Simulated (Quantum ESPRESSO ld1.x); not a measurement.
Pa³⁺: atomic calculation

System: Pa³⁺, configuration typed as [Rn] 5f2 7p2.
Method: radial all-electron Kohn-Sham run of Quantum ESPRESSO ld1.x with rel=0, lsd=1, dft='PW' as typed.

The input:
```
 &input
    zed=91.0,
    iswitch=1,
    rel=0,
    lsd=1,
    dft='PW',
    config='[Rn] 5f2 7p2',
    prefix='ld1',
    max_out_wfc=37,
    file_charge='ld1.rho',
 /
```

Hardware: 1 CPU thread, shared host.

Run as:
```bash
OMP_NUM_THREADS=1 ld1.x < ld1.in > ld1.out
```

The program's output:
```
     Program LD1 v.7.5 starts

     --------------------------- All-electron run ----------------------------

     atomic number is 91.00
     dft =PW   lsd =1 sic =0 latt =0  beta=0.20 tr2=1.0E-14
     Exchange-correlation= PW
                           (   1   4   0   0   0   0   0)
     mesh =2015 r(mesh) =  99.59784 a.u. xmin = -7.00 dx = 0.00800
     1 Ry =  13.60569312 eV

     n l     nl                  e(Ry)          e(Ha)          e(eV)
     1 0     1S 1( 1.00)     -7213.3582     -3606.6791    -98142.7384
     2 0     2S 1( 1.00)     -1248.4353      -624.2177    -16985.8280
     2 1     2P 1( 3.00)     -1207.6346      -603.8173    -16430.7058
     3 0     3S 1( 1.00)      -313.6334      -156.8167     -4267.2002
     3 1     3P 1( 3.00)      -293.6708      -146.8354     -3995.5943
     4 0     4S 1( 1.00)       -78.8247       -39.4123     -1072.4647
     4 1     4P 1( 3.00)       -69.6618       -34.8309      -947.7965
     3 2     3D 1( 5.00)      -256.2604      -128.1302     -3486.6010
     5 0     5S 1( 1.00)       -17.6493        -8.8246      -240.1305
     5 1     5P 1( 3.00)       -14.1440        -7.0720      -192.4395
     4 2     4D 1( 5.00)       -52.5628       -26.2814      -715.1537
     6 0     6S 1( 1.00)        -3.2833        -1.6416       -44.6714
     5 2     5D 1( 5.00)        -8.0485        -4.0243      -109.5058
     4 3     4F 1( 7.00)       -28.9101       -14.4550      -393.3416
     6 1     6P 1( 3.00)        -2.2898        -1.1449       -31.1543
     5 3     5F 1( 2.00)        -1.3549        -0.6774       -18.4339
     7 1     7P 1( 2.00)        -0.5292        -0.2646        -7.1997
     1 0     1S 2( 1.00)     -7213.3575     -3606.6788    -98142.7290
     2 0     2S 2( 1.00)     -1248.4334      -624.2167    -16985.8015
     2 1     2P 2( 3.00)     -1207.6331      -603.8166    -16430.6860
     3 0     3S 2( 1.00)      -313.6162      -156.8081     -4266.9657
     3 1     3P 2( 3.00)      -293.6547      -146.8273     -3995.3755
     4 0     4S 2( 1.00)       -78.8146       -39.4073     -1072.3277
     4 1     4P 2( 3.00)       -69.6513       -34.8256      -947.6536
     3 2     3D 2( 5.00)      -256.2481      -128.1241     -3486.4336
     5 0     5S 2( 1.00)       -17.5811        -8.7905      -239.2025
     5 1     5P 2( 3.00)       -14.0714        -7.0357      -191.4515
     4 2     4D 2( 5.00)       -52.5511       -26.2756      -714.9941
     6 0     6S 2( 1.00)        -3.2113        -1.6056       -43.6918
     5 2     5D 2( 5.00)        -7.9667        -3.9834      -108.3931
     4 3     4F 2( 7.00)       -28.8941       -14.4470      -393.1236
     6 1     6P 2( 3.00)        -2.2269        -1.1135       -30.2989
     5 3     5F 2( 0.00)        -1.2691        -0.6346       -17.2671
     7 1     7P 2( 0.00)        -0.4499        -0.2249        -6.1211

     final scf error:  8.0E-15 reached in  32 iterations

     Etot =  -50001.649326 Ry,  -25000.824663 Ha, -680307.096371 eV
     Total magnetization:    4.00 Bohr mag.

     Ekin =   49987.615925 Ry,   24993.807962 Ha,  680116.162220 eV
     Encl = -118579.287154 Ry,  -59289.643577 Ha,-1613353.391759 eV
     Eh   =   19424.397174 Ry,    9712.198587 Ha,  264282.387045 eV
     Exc  =    -834.375270 Ry,    -417.187635 Ha,  -11352.253878 eV

     normalization and overlap integrals

     s(1S/1S) =  1.000000  <r> =   0.0166  <r2> =    0.0004  r(max) =   0.0111
     s(1S/2S) = -0.000000
     s(1S/3S) =  0.000000
     s(1S/4S) = -0.000000
     s(1S/5S) = -0.000000
     s(1S/6S) = -0.000000
     s(2S/2S) =  1.000000  <r> =   0.0696  <r2> =    0.0057  r(max) =   0.0599
     s(2S/3S) = -0.000000
     s(2S/4S) = -0.000000
     s(2S/5S) = -0.000000
     s(2S/6S) = -0.000000
     s(2P/2P) =  1.000000  <r> =   0.0587  <r2> =    0.0042  r(max) =   0.0464
     s(2P/3P) = -0.000000
     s(2P/4P) = -0.000000
     s(2P/5P) = -0.000000
     s(2P/6P) = -0.000000
     s(2P/7P) = -0.000000
     s(3S/3S) =  1.000000  <r> =   0.1735  <r2> =    0.0343  r(max) =   0.1616
     s(3S/4S) = -0.000000
     s(3S/5S) = -0.000000
     s(3S/6S) = -0.000000
     s(3P/3P) =  1.000000  <r> =   0.1646  <r2> =    0.0313  r(max) =   0.1515
     s(3P/4P) =  0.000000
     s(3P/5P) =  0.000000
     s(3P/6P) =  0.000000
     s(3P/7P) = -0.000000
     s(4S/4S) =  1.000000  <r> =   0.3715  <r2> =    0.1551  r(max) =   0.3539
     s(4S/5S) =  0.000000
     s(4S/6S) =  0.000000
     s(4P/4P) =  1.000000  <r> =   0.3711  <r2> =    0.1559  r(max) =   0.3510
     s(4P/5P) =  0.000000
     s(4P/6P) =  0.000000
     s(4P/7P) =  0.000000
     s(3D/3D) =  1.000000  <r> =   0.1427  <r2> =    0.0237  r(max) =   0.1183
     s(3D/4D) = -0.000000
     s(3D/5D) = -0.000000
     s(5S/5S) =  1.000000  <r> =   0.7713  <r2> =    0.6640  r(max) =   0.7328
     s(5S/6S) = -0.000000
     s(5P/5P) =  1.000000  <r> =   0.8059  <r2> =    0.7281  r(max) =   0.7566
     s(5P/6P) = -0.000000
     s(5P/7P) = -0.000000
     s(4D/4D) =  1.000000  <r> =   0.3678  <r2> =    0.1554  r(max) =   0.3373
     s(4D/5D) =  0.000000
     s(6S/6S) =  1.000000  <r> =   1.7034  <r2> =    3.2348  r(max) =   1.5670
     s(5D/5D) =  1.000000  <r> =   0.9022  <r2> =    0.9232  r(max) =   0.8131
     s(4F/4F) =  1.000000  <r> =   0.3561  <r2> =    0.1483  r(max) =   0.2874
     s(4F/5F) = -0.000000
     s(6P/6P) =  1.000000  <r> =   1.9051  <r2> =    4.0687  r(max) =   1.7111
     s(6P/7P) = -0.000000
     s(5F/5F) =  1.000000  <r> =   1.3453  <r2> =    2.1782  r(max) =   1.0420
     s(7P/7P) =  1.000000  <r> =   4.7811  <r2> =   25.3687  r(max) =   4.3629
     s(1S/1S) =  1.000000  <r> =   0.0166  <r2> =    0.0004  r(max) =   0.0111
     s(1S/2S) = -0.000000
     s(1S/3S) =  0.000000
     s(1S/4S) = -0.000000
     s(1S/5S) = -0.000000
     s(1S/6S) = -0.000000
     s(2S/2S) =  1.000000  <r> =   0.0696  <r2> =    0.0057  r(max) =   0.0599
     s(2S/3S) =  0.000000
     s(2S/4S) =  0.000000
     s(2S/5S) = -0.000000
     s(2S/6S) = -0.000000
     s(2P/2P) =  1.000000  <r> =   0.0587  <r2> =    0.0042  r(max) =   0.0464
     s(2P/3P) =  0.000000
     s(2P/4P) =  0.000000
     s(2P/5P) = -0.000000
     s(2P/6P) = -0.000000
     s(2P/7P) = -0.000000
     s(3S/3S) =  1.000000  <r> =   0.1735  <r2> =    0.0343  r(max) =   0.1616
     s(3S/4S) =  0.000000
     s(3S/5S) = -0.000000
     s(3S/6S) = -0.000000
     s(3P/3P) =  1.000000  <r> =   0.1646  <r2> =    0.0313  r(max) =   0.1515
     s(3P/4P) = -0.000000
     s(3P/5P) =  0.000000
     s(3P/6P) = -0.000000
     s(3P/7P) =  0.000000
     s(4S/4S) =  1.000000  <r> =   0.3714  <r2> =    0.1551  r(max) =   0.3539
     s(4S/5S) = -0.000000
     s(4S/6S) = -0.000000
     s(4P/4P) =  1.000000  <r> =   0.3710  <r2> =    0.1559  r(max) =   0.3510
     s(4P/5P) =  0.000000
     s(4P/6P) =  0.000000
     s(4P/7P) =  0.000000
     s(3D/3D) =  1.000000  <r> =   0.1427  <r2> =    0.0237  r(max) =   0.1183
     s(3D/4D) = -0.000000
     s(3D/5D) =  0.000000
     s(5S/5S) =  1.000000  <r> =   0.7705  <r2> =    0.6627  r(max) =   0.7270
     s(5S/6S) =  0.000000
     s(5P/5P) =  1.000000  <r> =   0.8050  <r2> =    0.7265  r(max) =   0.7506
     s(5P/6P) = -0.000000
     s(5P/7P) = -0.000000
     s(4D/4D) =  1.000000  <r> =   0.3678  <r2> =    0.1553  r(max) =   0.3373
     s(4D/5D) =  0.000000
     s(6S/6S) =  1.000000  <r> =   1.7104  <r2> =    3.2605  r(max) =   1.5670
     s(5D/5D) =  1.000000  <r> =   0.9010  <r2> =    0.9211  r(max) =   0.8131
     s(4F/4F) =  1.000000  <r> =   0.3561  <r2> =    0.1482  r(max) =   0.2874
     s(4F/5F) = -0.000000
     s(6P/6P) =  1.000000  <r> =   1.9124  <r2> =    4.0959  r(max) =   1.7249
     s(6P/7P) =  0.000000
     s(5F/5F) =  1.000000  <r> =   1.3533  <r2> =    2.2081  r(max) =   1.0337
     s(7P/7P) =  1.000000  <r> =   4.9224  <r2> =   27.0873  r(max) =   4.3980

     ------------------------ End of All-electron run ------------------------
```

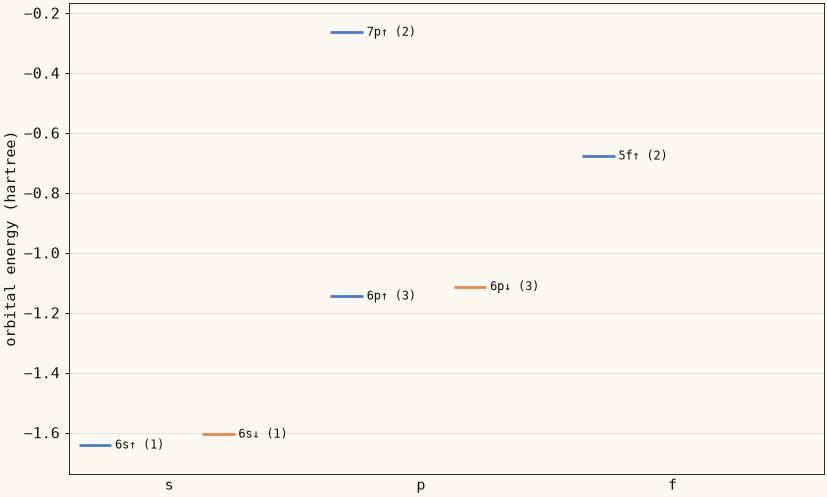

Fig. 1: The outer levels are drawn by angular momentum (occupations in brackets, up spins at the left of each column and down spins at the right). They are the filled levels of this odd run. The highest occupied level is 7p up at −0.265 hartree. The highest 4 occupied levels, from the top down, are 7p up (−0.265 hartree), 5f up (−0.677 hartree), 6p down (−1.11 hartree), 6p up (−1.14 hartree). The largest exchange splitting (down less up) among the shells drawn in both spins is that of 6s, 0.0360 hartree.

Outcome:

| quantity | value |
| --- | --- |
| outcome | converged |
| total energy | −25000.8247 hartree |
| kinetic energy | 24993.8080 hartree |
| electron–nucleus energy | −59289.6436 hartree |
| Hartree energy | 9712.1986 hartree |
| exchange–correlation energy | −417.187635 hartree |
| SCF iterations | 32 |
| wall time | 1.1 s |

What is odd here:

This input holds a deliberate oddity: too many electrons. The configuration holds 90 electrons for Z = 91, so the species has charge +1 and isn't the one named. The run is a regular one for that other species in this configuration, which needn't be its ground state. Relativity is left out, which matters for an atom this heavy.

The version of Quantum ESPRESSO was 7.5.
